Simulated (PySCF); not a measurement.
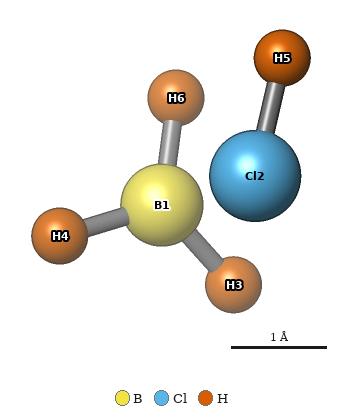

Fig. 1: The structure (ball-and-stick view, seen at an oblique angle; atoms are numbered from 1 in the order of the input).

BH4Cl: frequency calculation

- system: BH4Cl
- method: RKS PBE0-D4/def2-TZVP, density fitting (PySCF 2.14.0)

The geometry is the product side of a reaction. The reaction was set up to form B1–H6 and Cl2–H5 and to break B1–Cl2 and H5–H6 (atoms counted from 1 in the order of the input); sticks are drawn by distance alone. The geometry comes from this level: PBE0-D4/def2-TZVP.

Log
```
Vibrations: -136.17 189.69 412.08 685.25 729.85 1111.72 1164.62 1172.07 2532.30 2647.52 2664.01 2976.57 cm⁻¹, zero-point energy 1.009583 eV
Total energy -13258.489900 eV, <S^2> 0.0000
```

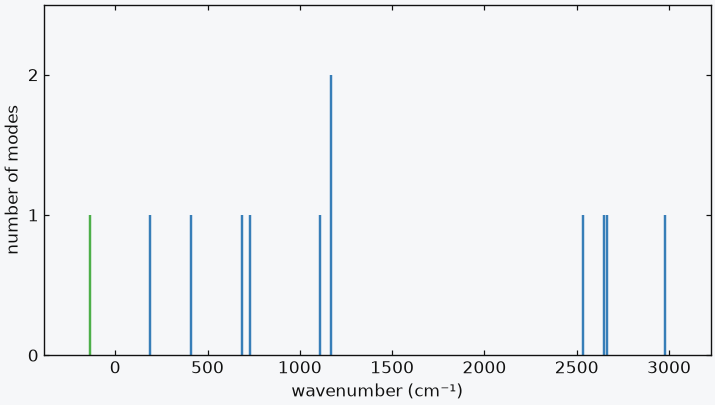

Fig. 2: Harmonic vibrational wavenumbers from the force constants; neighbouring modes closer than 14 cm⁻¹ are counted in one stick, and imaginary ones are drawn at negative wavenumbers. 12 modes from 136i to 2977 cm⁻¹, 1 imaginary beyond 8i (136i cm⁻¹): not a clean minimum; so soft a mode can be a shallow saddle, an incomplete relaxation or noise of the force constants.

This output came from the following input.

The input
```python
import json, numpy as np
from pyscf import gto, scf, dft, mp, cc
EV, BOHR = 27.211386245988, 0.529177210903
mol = gto.M(atom="""
B 0.049356 -0.737920 0.138781
Cl 0.373063 1.358917 -0.714563
H -0.270711 -1.259702 -0.888360
H 1.160471 -0.894452 0.551451
H -0.502835 1.958688 0.003350
H -0.809728 -0.427162 0.914274
""", basis="def2-tzvp", charge=0, spin=0, max_memory=7225, verbose=0)
def mean_field(mol, dm=None):
    mf = dft.RKS(mol, xc="pbe0").density_fit()
    mf.conv_tol = 1e-9; mf.grids.level = 4
    mf.kernel(dm0=dm)
    if not mf.converged: mf = mf.newton().run(mf.mo_coeff, mf.mo_occ)
    assert mf.converged
    return mf
def d4(mol):
    from pyscf.dispersion.dftd4 import DFTD4Dispersion
    real = gto.M(atom=[(mol.atom_pure_symbol(i), mol.atom_coord(i)) for i in range(6)], unit='B', charge=mol.charge, spin=None, basis='def2-svp', verbose=0)
    r = DFTD4Dispersion(real, xc="pbe0", atm=True).get_dispersion(grad=True); return r["energy"], r["gradient"]
def energy_and_gradient(mol, dm=None):
    mf = mean_field(mol, dm); e, g = d4(mol)
    return mf, (mf.e_tot + e) * EV, (mf.nuc_grad_method().kernel()[:6] + g) * EV / BOHR
out = {}
from pyscf.hessian import thermo
mf = mean_field(mol); n = mol.natm; h = mf.Hessian().kernel(); x0 = mol.atom_coords()
for i in range(n):
    for a in range(3):
        g = []
        for s in (1, -1):
            x = x0.copy(); x[i, a] += s * 0.005; g.append(d4(mol.set_geom_(x, unit='B', inplace=False))[1])
        h[i, :, a, :] += (g[0] - g[1]) / 0.01
for i in range(n): h[i, i] -= h[i].sum(0)  # translational sum rule: the analytic Hessian lacks the grid's response
w = thermo.harmonic_analysis(mol, h, imaginary_freq=False)['freq_wavenumber']; r = w[w > 0] * 1.239842e-4; T = [298.15, 498.15, 698.15, 898.15]
print("Vibrations: " + " ".join(f"{a:.2f}" for a in w) + f" cm⁻¹, zero-point energy {r.sum() / 2:.6f} eV")
A = [r.sum() / 2 + 8.617333e-5 * t * np.log(1 - np.exp(-r / 8.617333e-5 / t)).sum() for t in T]
out.update(energy=(mf.e_tot + d4(mol)[0]) * EV, converged=True, hessian=(h.transpose(0, 2, 1, 3).reshape(3 * n, -1) * EV / BOHR**2).round(5).tolist(), temperatures=T, free_energy=A)
out['s2'] = mf.spin_square()[0]; out['nelec'] = mol.nelec
print(f"Total energy {out['energy']:.6f} eV, <S^2> {out['s2']:.4f}")
json.dump(out, open("out.json", "w"), default=float)
```

Run as:
```bash
OMP_NUM_THREADS=4 python run.py
```

Results in brief

```json
{"quantity": "outcome", "value": "converged"}
{"quantity": "total energy", "value": "−13258.4899 eV"}
{"quantity": "hardware", "value": "4 threads of INTEL XEON PLATINUM @ 2.10GHz, 23 GiB of memory available, shared host"}
{"quantity": "wall time", "value": "32 s (CPU time 1.7 min)"}
{"quantity": "peak memory", "value": "1.2 GiB"}
```

Hardware: 4 threads of Intel Xeon Platinum 8581C. The machine was shared with other jobs.
